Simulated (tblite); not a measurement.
**Geometry relaxation, with input and output: C5H6BN**

- system: C5H6BN, SMILES CC#CC#CBN
- method: GFN2-xTB geometry optimisation, gas phase (tblite 0.8.0)

It belongs to a series of runs on one base structure; here: constitutional isomer.

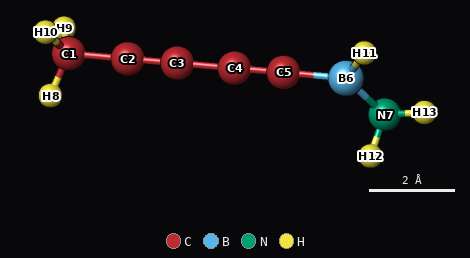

**Figure 1.** The input geometry (ball-and-stick view, seen at a tilt; atoms are numbered from 1 in the order of the input). Bond lengths as drawn: B–C 1.53 Å, B–H 1.18 Å, B–N 1.53 Å, C–C 1.21 to 1.45 Å, C–H 1.10 to 1.12 Å and H–N 1.04 to 1.05 Å.

**Key numbers**

| quantity | value |
| --- | --- |
| outcome | converged |
| total energy | −485.0422 eV |
| hardware | 1 CPU thread, shared host |
| peak memory | 0.18 GiB |

**Input file**
```
{"job": {"kind": "relax", "xc": "GFN2-xTB", "basis": "xTB"}, "charge": 0, "multiplicity": 1}
C     -3.855300     0.148000     0.116000
C     -2.408500     0.119000     0.188800
C     -1.191300     0.080800     0.269100
C      0.207700     0.056800     0.335800
C      1.410200     0.017500     0.418800
B      2.937800    -0.019900     0.493200
N      3.778100     0.033500    -0.779100
H     -4.205500    -0.591600    -0.621600
H     -4.186900     1.160200    -0.194800
H     -4.300200    -0.088200     1.115100
H      3.466000    -0.052400     1.552300
H      3.567400    -0.845000    -1.310300
H      4.775900    -0.018200    -0.479600
```

The first line tells a small driver script what to run in tblite; the rest is the geometry in Å.

Launch command:
```bash
OMP_NUM_THREADS=1 python <driver script> task.json out
```

**Output**
```
step      E/eV     max force
  0    -484.20791    3.054
  1    -484.33599    4.076
  2    -484.54551    1.109
  3    -484.62291    1.131
  4    -484.68700    3.291
  5    -484.77419    1.168
  6    -484.82521    0.856
  7    -484.90183    1.556
  8    -484.94353    0.994
  9    -484.96249    0.462
 10    -484.97581    0.344
 11    -484.98596    0.563
 12    -485.00139    0.444
 13    -485.01106    0.269
 14    -485.01659    0.250
 15    -485.02096    0.254
 16    -485.02516    0.199
 17    -485.02802    0.151
 18    -485.02969    0.147
 19    -485.03076    0.126
 20    -485.03167    0.123
 21    -485.03284    0.133
 22    -485.03429    0.137
 23    -485.03586    0.116
 24    -485.03698    0.079
 25    -485.03753    0.058
 26    -485.03786    0.056
 27    -485.03820    0.053
 28    -485.03852    0.048
 29    -485.03881    0.059
 30    -485.03908    0.044
 31    -485.03933    0.043
 32    -485.03957    0.042
 33    -485.03978    0.050
 34    -485.03996    0.055
 35    -485.04014    0.043
 36    -485.04028    0.029
 37    -485.04035    0.016
 38    -485.04037    0.013
 39    -485.04040    0.013
 40    -485.04043    0.018
 41    -485.04049    0.023
 42    -485.04055    0.024
 43    -485.04062    0.026
 44    -485.04072    0.027
 45    -485.04087    0.034
 46    -485.04107    0.038
 47    -485.04125    0.030
 48    -485.04134    0.023
 49    -485.04139    0.020
 50    -485.04144    0.020
 51    -485.04151    0.020
 52    -485.04156    0.017
 53    -485.04159    0.015
 54    -485.04161    0.017
 55    -485.04165    0.021
 56    -485.04172    0.025
 57    -485.04179    0.021
 58    -485.04183    0.014
 59    -485.04185    0.013
 60    -485.04187    0.014
 61    -485.04191    0.015
 62    -485.04196    0.020
 63    -485.04202    0.018
 64    -485.04206    0.018
 65    -485.04210    0.016
 66    -485.04214    0.014
 67    -485.04216    0.009
```

**Trajectory as extended XYZ (Å, eV, eV/Å), 8 of the 68 frames kept, from step=0 to step=67**
```
13
Properties=species:S:1:pos:R:3:forces:R:3 step=0 energy=-484.20791
C    -3.8553    0.1480    0.1160   -0.1620   0.1210   0.2890
C    -2.4085    0.1190    0.1888    1.1650  -0.0670   0.1410
C    -1.1913    0.0808    0.2691    0.3510   0.0620  -0.0130
C     0.2077    0.0568    0.3358   -2.6990   0.0090  -0.1210
C     1.4102    0.0175    0.4188    1.7200  -0.1620  -0.1180
B     2.9378   -0.0199    0.4932    0.2500   0.3070  -1.4110
N     3.7781    0.0335   -0.7791   -0.3570  -2.0310   2.2520
H    -4.2055   -0.5916   -0.6216    0.0730   0.2700   0.2700
H    -4.1869    1.1602   -0.1948    0.1270  -0.5580   0.1670
H    -4.3002   -0.0882    1.1151    0.3330   0.1730  -0.7540
H     3.4660   -0.0524    1.5523   -0.0790   0.2300  -0.1980
H     3.5674   -0.8450   -1.3103    0.2260   1.5110   0.1690
H     4.7759   -0.0182   -0.4796   -0.9490   0.1350  -0.6730
13
Properties=species:S:1:pos:R:3:forces:R:3 step=10 energy=-484.97581
C    -3.8151    0.1491    0.1198    0.0190   0.0230   0.0590
C    -2.3764    0.1149    0.2031    0.2120   0.0040  -0.0140
C    -1.1697    0.0916    0.2690    0.2520  -0.0300  -0.0240
C     0.1938    0.0367    0.3315   -0.3390  -0.0240  -0.0550
C     1.4065   -0.0386    0.3420    0.2590  -0.1210   0.1390
B     2.9188   -0.0525    0.5109   -0.2480  -0.0200   0.1390
N     3.7684   -0.2985   -0.5569    0.0670   0.2200  -0.0380
H    -4.1636   -0.5826   -0.6097   -0.0260   0.0020   0.0030
H    -4.1438    1.1432   -0.1875   -0.0250  -0.0250   0.0080
H    -4.2458   -0.0837    1.0955   -0.0360   0.0100  -0.0430
H     3.3990    0.1433    1.5756   -0.1160   0.1290  -0.1850
H     3.4844   -0.5838   -1.4798   -0.0910   0.1430   0.0130
H     4.7390   -0.0386   -0.5097    0.0730  -0.3110  -0.0020
13
Properties=species:S:1:pos:R:3:forces:R:3 step=19 energy=-485.03076
C    -3.8017    0.1521    0.1221    0.0190   0.0060   0.0110
C    -2.3624    0.1164    0.1991    0.0610  -0.0130  -0.0130
C    -1.1562    0.0755    0.2500    0.0500  -0.0710  -0.0040
C     0.1994    0.0035    0.3172   -0.0560  -0.0210  -0.0070
C     1.4099   -0.0936    0.3638    0.0340   0.1210   0.0020
B     2.9136   -0.0351    0.5214   -0.0410  -0.0230  -0.0020
N     3.7530   -0.2498   -0.5602   -0.0070  -0.0260  -0.0260
H    -4.1522   -0.5802   -0.6054   -0.0250  -0.0060  -0.0210
H    -4.1356    1.1434   -0.1839   -0.0170   0.0240  -0.0130
H    -4.2357   -0.0812    1.0944   -0.0140  -0.0010   0.0250
H     3.3753    0.2213    1.5712    0.0300  -0.0020  -0.0030
H     3.4331   -0.4861   -1.4862   -0.0200   0.0340   0.0540
H     4.7551   -0.1855   -0.4999   -0.0140  -0.0220  -0.0020
13
Properties=species:S:1:pos:R:3:forces:R:3 step=29 energy=-485.03881
C    -3.7994    0.1519    0.1202    0.0200  -0.0080   0.0020
C    -2.3590    0.0993    0.1872    0.0180  -0.0260  -0.0050
C    -1.1541    0.0264    0.2394    0.0180   0.0320  -0.0080
C     0.2022   -0.0096    0.3083   -0.0040   0.0130   0.0110
C     1.4157   -0.0276    0.3739   -0.0130  -0.0020  -0.0100
B     2.9197   -0.0086    0.5305   -0.0180  -0.0060  -0.0020
N     3.7439   -0.2491   -0.5576   -0.0280  -0.0180  -0.0260
H    -4.1648   -0.5753   -0.6061   -0.0200   0.0030  -0.0020
H    -4.1264    1.1477   -0.1825    0.0160  -0.0030  -0.0060
H    -4.2294   -0.0759    1.0963   -0.0020  -0.0050   0.0020
H     3.3977    0.2177    1.5791    0.0210   0.0060   0.0110
H     3.4010   -0.4581   -1.4821    0.0190   0.0240   0.0510
H     4.7485   -0.2382   -0.5029   -0.0280  -0.0100  -0.0200
13
Properties=species:S:1:pos:R:3:forces:R:3 step=38 energy=-485.04037
C    -3.7962    0.1443    0.1179    0.0040   0.0000  -0.0040
C    -2.3565    0.0761    0.1789    0.0020   0.0100  -0.0010
C    -1.1504    0.0356    0.2324    0.0020   0.0010   0.0070
C     0.2048    0.0040    0.3096    0.0030   0.0060  -0.0010
C     1.4177   -0.0098    0.3824   -0.0010  -0.0020   0.0060
B     2.9214   -0.0040    0.5385    0.0010   0.0050  -0.0020
N     3.7345   -0.2517   -0.5561   -0.0030  -0.0080  -0.0070
H    -4.1807   -0.5743   -0.6071    0.0070  -0.0050   0.0000
H    -4.1058    1.1463   -0.1830   -0.0080  -0.0030   0.0010
H    -4.2254   -0.0770    1.0962    0.0050  -0.0010  -0.0050
H     3.4107    0.2159    1.5839    0.0010  -0.0050   0.0000
H     3.3825   -0.4464   -1.4791   -0.0080   0.0030   0.0100
H     4.7391   -0.2584   -0.5109   -0.0060   0.0000  -0.0050
13
Properties=species:S:1:pos:R:3:forces:R:3 step=48 energy=-485.04134
C    -3.7888    0.1382    0.1088    0.0010  -0.0020  -0.0050
C    -2.3486    0.0938    0.1677    0.0000   0.0000   0.0230
C    -1.1436    0.0590    0.2410    0.0070   0.0090  -0.0150
C     0.2110    0.0302    0.3218    0.0020  -0.0080   0.0150
C     1.4226    0.0053    0.4078   -0.0040   0.0060   0.0140
B     2.9269   -0.0054    0.5529   -0.0020   0.0050  -0.0110
N     3.7152   -0.2566   -0.5588    0.0070  -0.0100  -0.0070
H    -4.1599   -0.5884   -0.6148   -0.0050  -0.0070  -0.0070
H    -4.1180    1.1336   -0.1919   -0.0070   0.0030   0.0000
H    -4.2100   -0.0914    1.0885   -0.0090   0.0020  -0.0040
H     3.4319    0.2010    1.5933    0.0060  -0.0020  -0.0090
H     3.3365   -0.4438   -1.4726    0.0020   0.0070   0.0010
H     4.7203   -0.2752   -0.5400    0.0020  -0.0020   0.0050
13
Properties=species:S:1:pos:R:3:forces:R:3 step=57 energy=-485.04179
C    -3.7877    0.1347    0.1044    0.0090  -0.0020  -0.0050
C    -2.3473    0.1030    0.1747    0.0050  -0.0010   0.0120
C    -1.1418    0.0745    0.2451    0.0160  -0.0010   0.0130
C     0.2128    0.0436    0.3351    0.0080  -0.0020   0.0030
C     1.4243    0.0139    0.4251   -0.0140   0.0080  -0.0030
B     2.9306   -0.0064    0.5567   -0.0130  -0.0030  -0.0120
N     3.7072   -0.2623   -0.5624    0.0100   0.0050   0.0010
H    -4.1454   -0.5960   -0.6215   -0.0060  -0.0120  -0.0140
H    -4.1257    1.1259   -0.1993   -0.0010   0.0140  -0.0050
H    -4.2156   -0.0988    1.0800   -0.0030  -0.0010   0.0070
H     3.4505    0.1932    1.5907   -0.0040   0.0010   0.0020
H     3.3212   -0.4403   -1.4750    0.0020   0.0010   0.0030
H     4.7126   -0.2848   -0.5500   -0.0080  -0.0060  -0.0040
13
Properties=species:S:1:pos:R:3:forces:R:3 step=67 energy=-485.04216
C    -3.7853    0.1304    0.0989    0.0030   0.0000  -0.0010
C    -2.3461    0.1063    0.1897    0.0030  -0.0010  -0.0010
C    -1.1410    0.0858    0.2684    0.0070  -0.0040  -0.0020
C     0.2136    0.0574    0.3547    0.0040   0.0010   0.0070
C     1.4258    0.0291    0.4329   -0.0050  -0.0010   0.0000
B     2.9322   -0.0045    0.5551   -0.0040   0.0000  -0.0050
N     3.7009   -0.2646   -0.5685    0.0090   0.0020   0.0010
H    -4.1282   -0.6025   -0.6326   -0.0030  -0.0050  -0.0040
H    -4.1234    1.1200   -0.2108   -0.0020   0.0070   0.0010
H    -4.2269   -0.1050    1.0681   -0.0050   0.0010   0.0040
H     3.4586    0.1854    1.5878    0.0000   0.0010  -0.0010
H     3.3095   -0.4354   -1.4802   -0.0010   0.0010   0.0050
H     4.7059   -0.3018   -0.5600   -0.0070  -0.0010  -0.0030
```

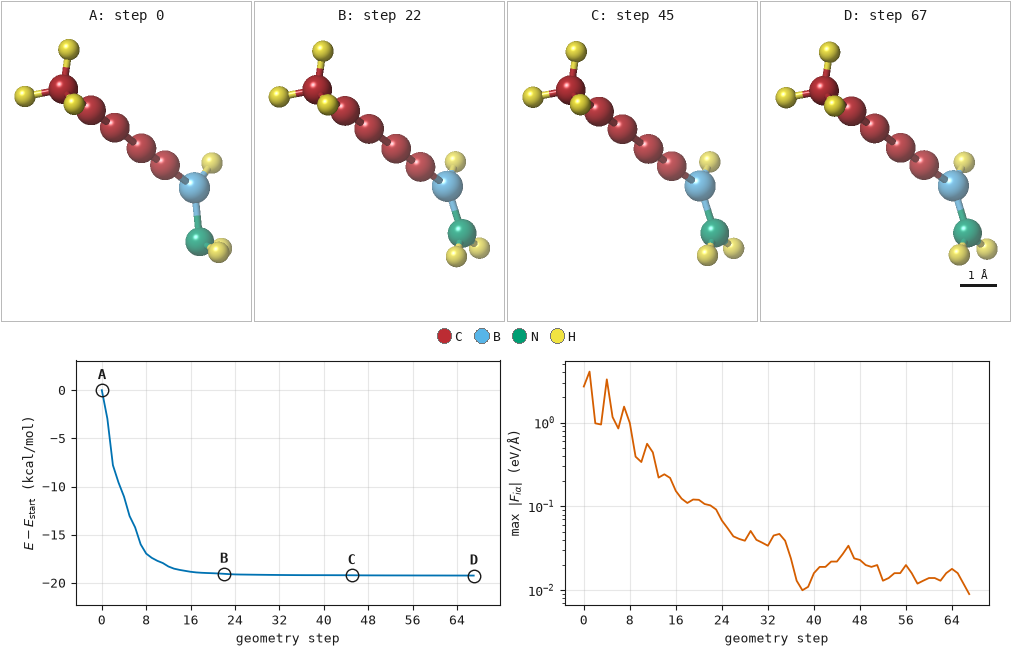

**Figure 2.** Frames of the relaxation (ball-and-stick view, seen at a tilt) above the curves, on which the letters mark them (steps are counted from 0).

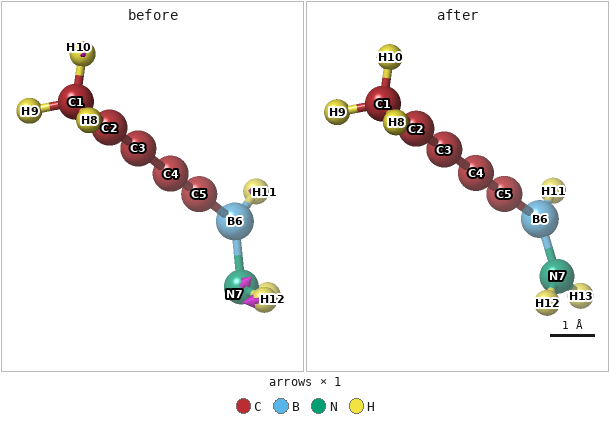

**Figure 3.** Before (left) and after (right) the relaxation, at one scale (ball-and-stick view, seen at a tilt). The pink arrows give the displacements, at true length. The largest move after the best rigid fit is that of H12, 0.52 Å. Largest moves by element: H 0.52 Å, N 0.37 Å, C 0.07 Å, B 0.06 Å. Among the contacts that change: B6–N7 1.526 → 1.386 Å, C3–C4 1.401 → 1.358 Å, N7–H12 1.048 → 1.007 Å, N7–H13 1.043 → 1.006 Å. Among the angles that change: B6–N7–H13 106.6° → 123.7°, B6–N7–H12 106.4° → 123.4°, H12–N7–H13 107.2° → 112.9°. The energy falls by 19.2 kcal/mol in 67 geometry steps. The largest force component goes from 2.7 to 0.009 eV/Å. (Atoms are counted from 1 in the order of the input.)

The GFN2-xTB geometry optimisation behind this (13 atoms in its input) took 0.27 s of wall time on one thread of Arm Neoverse V2. The machine was shared, so the time is rough.
